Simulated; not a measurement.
**What other settings do to the phonons of SnPb (model cell, started as NiAs type)**

Aim: a phonon run on SnPb (model cell, started as NiAs type) at the usual settings, then tests of other inputs against it.

Method: DFT LDA, scalar-relativistic, plane waves, PAW; PAW set soft_1.

The structure was built from a prototype and need not be the compound's stable phase.

## (1) The structure

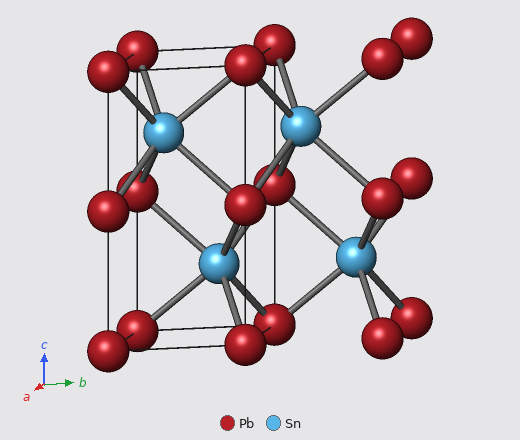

The cell as given, slightly off an axis (lead red, tin blue). 1×2×1 cells are drawn. Bonds to atoms that aren't drawn are left out. Some periodic images of atoms are drawn too.

## (2) Zone-centre response

The cell comes from relaxations at this level that are not shown. The zone centre comes first: it holds the modes that light can see, as far as symmetry allows. No field response is asked, since the mesh shows no gap.

input.yaml reads:

```yaml
crystal:
  lattice:
    - [4.1061419237, -2.9045e-06, 0.0]
    - [-2.0530684464, 3.5560246697, 0.0]
    - [0.0, 0.0, 8.0239322139]
  atoms:
    - { symbol: Pb, position: [0.0, 0.0, 0.0] }
    - { symbol: Pb, position: [0.0, 0.0, 0.5] }
    - { symbol: Sn, position: [0.3333333333, 0.6666666667, 0.25] }
    - { symbol: Sn, position: [0.6666666667, 0.3333333333, 0.75] }
kpoints:
  mp_grid: { grid: [12, 12, 6] }
hamiltonian:
  xc: lda
  pseudopotentials: { kind: paw, paw: { folder: soft_1 }, xc_functional: pbe }
scf:
  occupations: { method: methfessel_paxton, width: 0.2 }
output:
  eigenvalues: true
phonons:
  method: dfpt
```

Launch:

```console
dft run input.yaml --threads 4 --pin off --max-ram 10240MiB --backend cpu --events-out ev --progress --plain --runs-dir out
```

Numbers of over 12 decimals in the logs are rounded to 6 here.

Output:

```text
Engine: dft, aarch64-unknown-linux-gnu
Pseudopotentials: kind: paw
Pseudopotential: Pb, paw, valence charge 14, recommended cutoff 420 eV (normal), soft_1/Pb.paw
Pseudopotential: Sn, paw, valence charge 14, recommended cutoff 420 eV (normal), soft_1/Sn.paw
Functional definition: SPW92
  exchange = slater_x
  correlation = pw_c
Crystal: 4 atoms, lattice volume = 117.162 Å³
Basis set: ecut = 420 eV, 2283 PW (Γ), exchange–correlation on 60×60×108 points (8 copies of the dense FFT grid, shifted against one another)
Bands: 34, of which v1, the nominal top of the filled ones, is band 28 counted from 1 (27 counted from 0)
Symmetry: 24 space group operations
k-points: 242 of 864 (irreducible under 2 space group operations, time reversal used)
Non-local potential: Pb, projectors of the file, l = 0: 2, l = 1: 2, l = 2: 2, l = 3: 1
Non-local potential: Sn, projectors of the file, l = 0: 2, l = 1: 2, l = 2: 2, l = 3: 1
PAW form: soft (Blöchl's): semilocal exchange-correlation on the pseudo side does not see the compensation charge
PAW frozen core: Pb, regenerated for the run's functional, and the local potential with it (the file was generated under x = pbe(κ = 0.804, μ = 0.219515), c = pbe(β = 0.066725))
PAW frozen core: Sn, regenerated for the run's functional, and the local potential with it (the file was generated under x = pbe(κ = 0.804, μ = 0.219515), c = pbe(β = 0.066725))
PAW one-centre angular grid: Pb, 590 points (default); XC on 64 Gauss nodes
PAW one-centre angular grid: Sn, 590 points (default); XC on 64 Gauss nodes
Initial density: superposition of atomic densities (chi_scale 0.1, normalization cell, long waves kept (reshape's long-wave potential 0.00 eV rms))
Initial wavefunctions: pseudopotential atomic-orbital guess
Functional: x = slater, c = lda
SCF iter   1: F=—  HF=-34967.392858 eV  |F-HF|=—  |Δ(HF+E_count)|=         —  Δρ=2.19e-2  dr2=1.18e0  ethr=3.10e-3  ⟨swp⟩=6.9  Hψ=37938  notcnv=0
preconditioner: auto → Kerker (q_TF=auto, 2.412 Å⁻¹)  [metal: Δε(μ)=0.011 eV  Ē_g=17.553 eV  σ=0.200 eV  W_gap=0.04  n_scr=36 (ndim 8)  ℏωp=25.7 eV  f_vac=0.000  D(μ)=2.28/eV (n_scr^D=10)]
SCF iter   2: F=—  HF=-34967.068344 eV  |F-HF|=—  |Δ(HF+E_count)|=   3.25e-1  S|Δr|=    0.00e0  Δρ=1.21e-2  dr2=3.87e-1  ethr=2.10e-3  ⟨swp⟩=2.0  Hψ=11348  notcnv=0  defer=167
SCF iter   3: F=—  HF=-34966.931737 eV  |F-HF|=—  |Δ(HF+E_count)|=   1.37e-1  S|Δr|=    0.00e0  Δρ=2.79e-3  dr2=1.82e-2  ethr=6.91e-4  ⟨swp⟩=2.4  Hψ=13431  notcnv=0  defer=167
SCF iter   4: F=—  HF=-34966.926373 eV  |F-HF|=—  |Δ(HF+E_count)|=   5.36e-3  S|Δr|=    0.00e0  Δρ=4.64e-4  dr2=4.32e-4  ethr=3.25e-5  ⟨swp⟩=2.9  Hψ=14143  notcnv=0  defer=167
SCF iter   5: F=—  HF=-34966.926299 eV  |F-HF|=—  |Δ(HF+E_count)|=   7.46e-5  S|Δr|=    0.00e0  Δρ=2.17e-4  dr2=1.21e-4  ethr=7.72e-7  ⟨swp⟩=2.0  Hψ=12270  notcnv=0  defer=167
SCF iter   6: F=—  HF=-34966.926277 eV  |F-HF|=—  |Δ(HF+E_count)|=   2.16e-5  S|Δr|=    0.00e0  Δρ=7.35e-5  dr2=8.37e-6  ethr=2.16e-7  ⟨swp⟩=3.0  Hψ=15328  notcnv=0  defer=167
SCF iter   7: F=—  HF=-34966.926272 eV  |F-HF|=—  |Δ(HF+E_count)|=   4.65e-6  S|Δr|=    0.00e0  Δρ=1.64e-5  dr2=2.18e-7  ethr=1.50e-8  ⟨swp⟩=2.5  Hψ=11798  notcnv=0  defer=167
SCF iter   8: F=—  HF=-34966.926275 eV  |F-HF|=—  |Δ(HF+E_count)|=   2.44e-6  S|Δr|=    0.00e0  Δρ=3.43e-6  dr2=2.37e-8  ethr=3.89e-10  ⟨swp⟩=2.2  Hψ=11281  notcnv=0  defer=167
SCF iter   9: F=—  HF=-34966.926275 eV  |F-HF|=—  |Δ(HF+E_count)|=   3.14e-9  S|Δr|=    0.00e0  Δρ=9.94e-7  dr2=2.15e-9  ethr=4.23e-11  ⟨swp⟩=2.0  Hψ=12377  notcnv=0  defer=167
SCF iter  10: F=—  HF=-34966.926275 eV  |F-HF|=—  |Δ(HF+E_count)|=  4.29e-10  S|Δr|=    0.00e0  Δρ=2.99e-7  dr2=1.38e-10  ethr=3.85e-12  ⟨swp⟩=2.0  Hψ=12306  notcnv=0  defer=167
SCF iter  11: F=-34966.926275 eV  HF=-34966.926275 eV  |F-HF|=7.28e-12  |Δ(HF+E_count)|=  1.46e-11  S|Δr|=    0.00e0  Δρ=6.62e-8  dr2=5.78e-12  ethr=1.00e-12  ⟨swp⟩=9.5  Hψ=47387  notcnv=0
SCF 1 converged in 11 iterations: F = -34966.926275 eV  dr2 = 5.78e-12
  greatest PAW one-centre occupation: 0.992 electrons in one spin orbital (limit 2), on the Sn atom at site 3 (counted from 0), in its partial waves of l = 2
DFPT response loops at Γ: preconditioner auto → Kerker (q_TF=auto, 2.412 Å⁻¹) (partly filled bands, converged f_vac=0.000); β = 1.00, the filter's whole step (`scf.mixing.beta` (0.50) is not read by the response loops under this deck's `scf.mixing.preconditioner`; to damp them name `kerker` or `kerker_dos`, under which they read `scf.mixing.beta`, and type it under 1.00, their step now; both keys bind the ground state too); Broyden in place of MSR1
SCF converged after 11 iterations
Stability not checked: this state was not tested for a lower state beside it, because cold or Methfessel-Paxton smearing, or corrected tetrahedra, fill the levels in a way that the test cannot read (fill_not_monotonic; see scf.lower_state_search)
Free energy (F): -34966.926275 eV
Harris-Foulkes:  -34966.926275 eV  (|F-HF|=7.28e-12)
Internal energy: -34966.922805 eV  (E = F + TS)
E sigma→0 (E₀):  -34966.925408 eV
Entropy (-TS):   -0.003470 eV (-0.867 meV/atom)
Fermi energy:    10.295929 eV
--- Per-component energies (eV) ---
  E_band       = -265.282420
  E_kinetic    = 928.181329
  E_local      = -4177.188743  (includes V_loc(G=0)·N_el)
  E_nonlocal   = 918.381009
  E_hartree    = 1851.721603
  E_xc         = -659.311938
  E_vxc        = -440.777814  (∫ρ·V_xc dr)
  E_paw        = -28631.094482  (= ΣΔE_a)
  E_vpaw       = -1197.322008  (= ΣTr[D̂ρ^β])
  E_aug_tail   = 0.000535  (compensation charges beyond the density's cutoff)
  E_ewald      = -5198.306653
  E_core_change = 0.694534  (= ΣΔE_core)
  E_smearing   = -0.003470  (= −TS)
  E_closure    = -0.000000  (closes the sum)
  Σ components = -34966.926275   (vs F -34966.926275, Δ=0.00e0)
--- Band table (eV; the first three rows and the last of 242) ---
  k-point 0: bands = [... 24 lower, 8.9055, 11.0810, 11.0810, 12.5193, 12.5193, 13.3319, 13.3319, 13.4350, ... 2 higher]
  k-point 1: bands = [... 24 lower, 9.6188, 11.1427, 11.1427, 12.3225, 12.3225, 12.9755, 13.5023, 13.5023, ... 2 higher]
  k-point 2: bands = [... 24 lower, 10.6554, 11.3226, 11.3226, 11.9592, 11.9592, 12.3242, 13.8080, 13.8080, ... 2 higher]
  k-point 241: bands = [... 24 lower, 7.2011, 7.2011, 8.1929, 8.1929, 10.9369, 10.9369, 11.9582, 11.9582, ... 2 higher]
--- Phonons (Γ-DFPT): 4 representative perturbations + reference, on 242 of 864 k-points (Σ response iterations 12) ---
  k mesh reduced under 2 symmetry operations, with k and −k counted as one. Each operation leaves every solved perturbation unchanged. A smaller set is not used because it would not reduce the number of displacements times k-points to solve
  ASR residual: 1.171e-4 → 0.000e0 eV/Å²; symmetrization residual: 1.095e-4 eV/Å²
  ASR residual per site (eV/Å²): 1.17e-4 1.17e-4 1.14e-4 1.14e-4
  Γ frequencies (cm⁻¹): 0.00 0.00 0.00 54.39 54.39 70.60 80.60 80.60 96.92 96.92 97.45 117.81
  non-analytic LO–TO correction: not included (Born effective charges unavailable; polar crystals: no LO–TO splitting at Γ)
```

Run time: 2.1 min. Hardware: 4 threads of Arm Neoverse V1, shared host; peak memory 2.9 GiB; 7.9 min of CPU time.

This step gave:

```
volume per atom                                         : 29.29 Å³
gap on the k-mesh                                       : 0 eV
sum-rule residual before enforcement                    : 1.17e-4 eV/Å²
point group                                             : 6/mmm
highest optical mode at the zone centre (no LO-TO term) : 117.8 cm⁻¹
lowest optical zone-centre mode                         : 54.39 cm⁻¹
```

Patterns of degenerate modes are one choice out of their space. The modes at Γ (shares of kinetic energy by element, %):

```
mode  frequency (cm⁻¹)  symmetry  Pb %  Sn %
   1               0.0  acoustic    64    36
   2               0.0  acoustic    64    36
   3               0.0  acoustic    64    36
   4              54.4       E2u   100     0
   5              54.4       E2u   100     0
   6              70.6       B2u   100     0
   7              80.6       E2g     0   100
   8              80.6       E2g     0   100
   9              96.9       E1u    36    64
  10              96.9       E1u    36    64
  11              97.5       B1g     0   100
  12             117.8       A2u    36    64
```

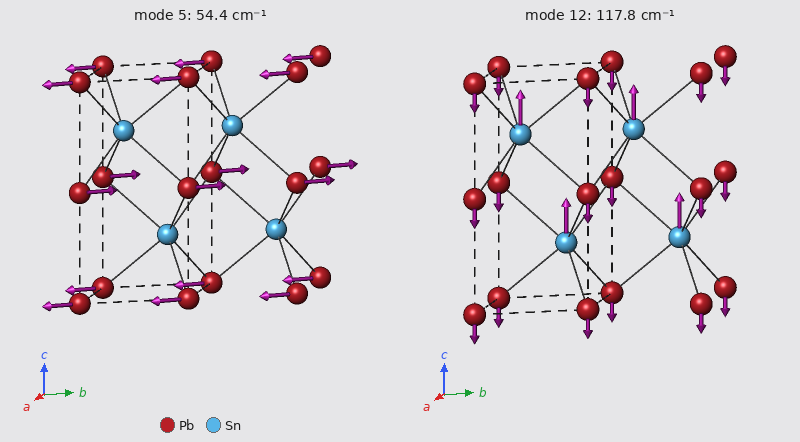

Displacement patterns of modes 5 and 12 at Γ; arrows are exaggerated. Bonds to atoms that aren't drawn are left out. 1×2×1 cells are drawn. Some periodic images of atoms are drawn too.

Before it was imposed, the acoustic sum rule was missed by 1.2e-4 eV/Å². Small misses are needed for a sound result but don't prove that mesh and cutoff are converged. The lowest optical mode is real, 54.4 cm⁻¹.

## (3) Phonons on a q mesh

Stability and thermal properties need the whole zone. Linear response on a 3×3×2 q mesh gives force constants as far as a supercell of that size would.

Edit input.yaml of step 2 so:

```diff
@@ -21 +21,9 @@
   method: dfpt
+  qmesh: [3, 3, 2]
+  temperatures: { t_max: 1000, t_step: 50 }
+  qpath:
+    path:
+      - [[0.0, 0.0, 0.0], [0.5, 0.0, 0.0], [0.33333333, 0.33333333, 0.0], [0.0, 0.0, 0.0], [0.0, 0.0, 0.5], [0.5, 0.0, 0.5], [0.33333333, 0.33333333, 0.5], [0.0, 0.0, 0.5]]
+      - [[0.5, 0.0, 0.5], [0.5, 0.0, 0.0]]
+      - [[0.33333333, 0.33333333, 0.5], [0.33333333, 0.33333333, 0.0]]
+    npoints: 10
```

Output:

```text
Warning: phonons: the dynamical matrix that this run interpolates holds no multipole term above the dipole-dipole one, and a site of this crystal is no centre of inversion, so its interpolated transverse optical and acoustic branches and sound speeds can stay off near Gamma, and the density of states and the thermodynamics with them. What a run solves at a wave vector of phonons.qpoints, Gamma apart, where the deck admits one, is free of this, and under fd what a larger phonons.supercell samples
[...]
Crystal: 4 atoms, lattice volume = 117.162 Å³
Basis set: ecut = 420 eV, 2283 PW (Γ), exchange–correlation on 60×60×108 points (8 copies of the dense FFT grid, shifted against one another)
Bands: 34, of which v1, the nominal top of the filled ones, is band 28 counted from 1 (27 counted from 0)
Symmetry: 24 space group operations
k-points: 76 of 864
[...]
SCF iter   1: F=—  HF=-34967.392889 eV  |F-HF|=—  |Δ(HF+E_count)|=         —  Δρ=2.19e-2  dr2=1.18e0  ethr=3.10e-3  ⟨swp⟩=6.9  Hψ=11872  notcnv=0
[...]
SCF iter  11: F=-34966.926275 eV  HF=-34966.926275 eV  |F-HF|=1.46e-11  |Δ(HF+E_count)|=    0.00e0  S|Δr|=    0.00e0  Δρ=6.62e-8  dr2=5.79e-12  ethr=1.00e-12  ⟨swp⟩=9.7  Hψ=14879  notcnv=0
SCF 1 converged in 11 iterations: F = -34966.926275 eV  dr2 = 5.79e-12
[...]
iter 1 solved again at ethr=1.52e-7 eV; its pass at ethr=3.10e-3 eV (dr2=8.52e-5 eV) is discarded
SCF iter   1: F=—  HF=-34966.926274 eV  |F-HF|=—  |Δ(HF+E_count)|=         —  Δρ=6.42e-7  dr2=8.49e-10  ethr=1.52e-7  ⟨swp⟩=3.9  Hψ=19787  notcnv=0
eigensolver tolerance schedule: the retry pair's looser diagonalisation over-reported the residual by 100339.48 of it (diagonalisation noise at an unbounded share of the residual, at the tolerance the schedule requests for it); recorded, not acted on — ethr = c·dr2/N_el stays at c = 1.0e-1
[...]
SCF iter   2: F=—  HF=-34966.926275 eV  |F-HF|=—  |Δ(HF+E_count)|=   5.10e-7  S|Δr|=    0.00e0  Δρ=3.69e-7  dr2=2.04e-10  ethr=1.52e-12  ⟨swp⟩=4.1  Hψ=7107  notcnv=0
[...]
SCF iter   5: F=-34966.926275 eV  HF=-34966.926275 eV  |F-HF|=0.00e0  |Δ(HF+E_count)|=  3.64e-11  S|Δr|=    0.00e0  Δρ=4.22e-8  dr2=3.78e-12  ethr=1.00e-12  ⟨swp⟩=4.7  Hψ=7337  notcnv=0
SCF 2 converged in 5 iterations: F = -34966.926275 eV  dr2 = 3.78e-12
phonons: the bands overlap, so this run is a metal and interpolates without the dipole-dipole term. If the crystal is really an insulator or semiconductor, its LO-TO splitting is missing
NSCF: frozen V_eff on 76 k-points
[...]
DFPT response loops at q = (0, 0, 0) (fractional): preconditioner auto → Kerker (q_TF=auto, 2.412 Å⁻¹) (partly filled bands, converged f_vac=0.000); β = 1.00, the filter's whole step (`scf.mixing.beta` (0.50) is not read by the response loops under this deck's `scf.mixing.preconditioner`; to damp them name `kerker` or `kerker_dos`, under which they read `scf.mixing.beta`, and type it under 1.00, their step now; both keys bind the ground state too); Broyden in place of MSR1
[...]
SCF converged after 11 iterations
[...]
Free energy (F): -34966.926275 eV
[...]
Internal energy: -34966.922805 eV  (E = F + TS)
E sigma→0 (E₀):  -34966.925408 eV
Entropy (-TS):   -0.003470 eV (-0.867 meV/atom)
Fermi energy:    10.295929 eV
[...]
--- Band table (eV; the first three rows and the last of 76) ---
  k-point 0: bands = [... 24 lower, 8.9055, 11.0810, 11.0810, 12.5193, 12.5193, 13.3319, 13.3319, 13.4350, ... 2 higher]
  k-point 1: bands = [... 24 lower, 9.6188, 11.1427, 11.1427, 12.3225, 12.3225, 12.9755, 13.5023, 13.5023, ... 2 higher]
  k-point 2: bands = [... 24 lower, 10.6554, 11.3226, 11.3226, 11.9592, 11.9592, 12.3242, 13.8080, 13.8080, ... 2 higher]
  k-point 75: bands = [... 24 lower, 6.6112, 6.6112, 8.7202, 8.7202, 10.4346, 10.4346, 11.1137, 11.1137, ... 2 higher]
--- Phonons (Γ-DFPT): 4 representative perturbations + reference (Σ response iterations 12) ---
  ASR residual: 6.017e-5 → 0.000e0 eV/Å²; symmetrization residual: 5.730e-5 eV/Å²
  ASR residual per site (eV/Å²): 3.89e-5 3.89e-5 6.02e-5 6.02e-5
[...]
--- Phonons (arbitrary-q DFPT): 6 irreducible q on the 3×3×2 mesh ---
  q = [0.0000, 0.0000, 0.0000] (star 1, of the zone-centre solve; hermiticity 2.87e-5, symmetrization 1.53e-6): -0.00 0.00 0.00 54.39 54.39 70.60 80.60 80.60 96.92 96.92 97.45 117.81
  q = [0.0000, 0.0000, -0.5000] (star 1, 4 solved perturbations in 908 linear systems a pass and spin channel, the states on 436 of 864 k-point pairs; hermiticity 1.50e-5, symmetrization 1.59e-6): 35.40 35.40 35.40 35.40 51.57 51.57 88.61 88.61 88.61 88.61 92.60 92.60
[...]
sum rule: each row above includes the acoustic sum rule's correction from the zone centre's row sums; it moved no ω² by more than (0.37 cm⁻¹)²
  mesh force constants: q→R imaginary residual 0.00e0; ASR residual 6.017e-5 → 0.000e0 eV/Å²; symmetrization residual 4.885e-15 eV/Å²
  interpolated dispersion: 93 rows × 12 modes
  density of states and harmonic sums: on the 18×18×8 q-mesh, interpolated from the force constants of a 3×3×2 supercell (no non-analytic term)
  largest difference from the sums on the solved wave vectors: F 6.09e-2 eV, S 7.37e-5 and C_V 1.29e-5 eV/K
  zero-point energy: 0.049254 eV/cell   skipped modes (ω ≤ 0): 124, of them read as no rigid motion or as one in doubt: 121 (6.833e-1 modes/cell left out, lowest -25.10 cm⁻¹)   left out of the sums: 5.70e-2 of the cell's modes: C_V's classical limit lies that fraction below 3 k_B per atom; for a crystal, a wire or a layer, F and S can be off by more, and a phonons.interpolated_qmesh denser along its periods is the remedy for the sampling
```

Run time: 26 min. Hardware: 4 threads; peak memory 6 GiB; 1.7 h of CPU time.

Numbers from this step:

```
sum-rule residual before enforcement                    : 6.02e-5 eV/Å²
lowest frequency on the path                            : -25.10 cm⁻¹
highest frequency on the path or at a solved wavevector : 117.8 cm⁻¹
lowest mode on the q mesh (acoustic modes at Γ apart)   : -24.74 cm⁻¹
```

Frequencies (cm⁻¹) solved at each irreducible wavevector; negative means imaginary. Frequencies by wavevector, by row:

| q in reciprocal lattice units | star | mode 1 | mode 2 | mode 3 | mode 4 | mode 10 | mode 11 | mode 12 |
| --- | --- | --- | --- | --- | --- | --- | --- | --- |
| 0 0 0 | 1 | 0 | 0 | 0 | 54.4 | 96.9 | 97.5 | 117.8 |
| 0 0 -0.5 | 1 | 35.4 | 35.4 | 35.4 | 35.4 | 88.6 | 92.6 | 92.6 |
| 0 0.3333 0 | 6 | -14.3 | 8.8 | 20.1 | 53.8 | 99.3 | 101.7 | 109.3 |
| 0 0.3333 -0.5 | 6 | 21.7 | 21.7 | 37.1 | 37.1 | 95.1 | 110.1 | 110.1 |
| 0.3333 0.3333 0 | 2 | -24.7 | 40.3 | 40.3 | 43 | 101.7 | 101.7 | 113.1 |
| 0.3333 0.3333 -0.5 | 2 | -18.8 | -18.8 | 37.2 | 37.2 | 102.2 | 111.6 | 111.6 |

Symmetry leaves 6 wavevectors to solve. The lowest mode among them, the acoustic zeros apart, lies at q = (0.333, 0.333, 0) and is imaginary, 24.7i cm⁻¹, so the energy falls along it.

## (4) Test: a path without a q mesh

The change under test: a path without a q mesh. Against the base run the input also has a cap on SCF iterations.

This step: DFT LDA, scalar-relativistic, plane waves, PAW.

input.yaml, the sections that differ from step 3:

```yaml
scf:
  occupations: { method: methfessel_paxton, width: 0.2 }
  max_iter: 60
phonons:
  method: dfpt
  qpath: { path: [[0, 0, 0], [0.5, 0, 0]], npoints: 10 }
# crystal, kpoints, hamiltonian, output: as in step 3
```

Output:

```text
Error: invalid value for `phonons.qpath`: set with method: dfpt but no qmesh — the dispersion is interpolated from the force constants that qmesh's solves give; without qmesh the run has at most the zone centre's force constants, and it interpolates nothing from them; set qmesh ([4, 4, 4], say), the mesh of wave vectors that is solved, alongside qpath
```

Run time: 0.02 s. Hardware: 4 threads; peak memory 0.031 GiB.

The program refused the input before any cycle.

The program's message: “Error: invalid value for `phonons.qpath`: set with method: dfpt but no qmesh — the dispersion is interpolated from the force constants that qmesh's solves give; without qmesh the run has at most the z …”

The fault put into the input: a path without a q mesh.

(Part 1 of 2 ends here.)

[Logs are printed without paths, hosts, clocks, repeated set-up lines and the standing remarks that a program may print on its own settings, such as how far it seeks lower states.]

[Hosts, paths, dates, database ids (printed as entryN), source tags and the programs' standing remarks are cut or masked in the printed files.]
